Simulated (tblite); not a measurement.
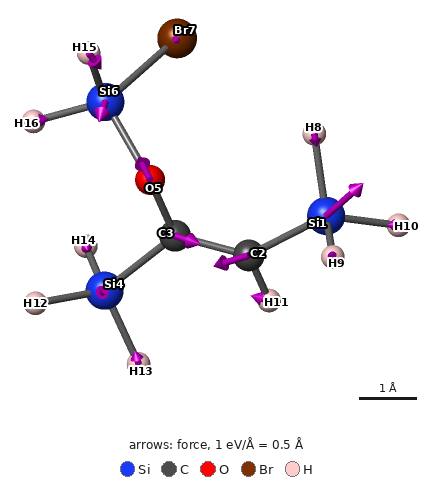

Starting geometry of C$_{2}$H$_{9}$BrOSi$_{3}$ with the computed forces as purple arrows. The picture is a ball-and-stick view, seen at a tilt.

Level of theory: tblite, GFN2-xTB geometry optimisation, gas phase. 

Question: Is this structure relaxed? If not, where do the atoms go?

Answer: It isn't relaxed: the largest force vector, on Si1, is 2.08 eV/Å. The final displacements have little in common with the starting forces (cosine between the two patterns 0.16). H9 moves most after the best rigid fit: 1.02 Å. By element the largest moves are H 1.02 Å, Br 0.59 Å, O 0.31 Å, C 0.18 Å, Si 0.16 Å. Among the contacts that change: O5–Si6 1.666 → 1.601 Å, Si1–C2 1.822 → 1.883 Å, Si6–H15 1.489 → 1.445 Å, C3–O5 1.403 → 1.372 Å. Among the angles between lasting bonds that change: C3–O5–Si6 123.2° → 136.6°, Si1–C2–H11 110.6° → 121.1°, H15–Si6–H16 109.0° → 118.1°. Among other motions, groups turn about Si1–C2 by about 30°, C3–O5 by about 25°. Over 154 geometry steps the energy falls by 0.365 eV. The run took 2.6 s on 1 thread of Arm Neoverse N1, on a shared host.
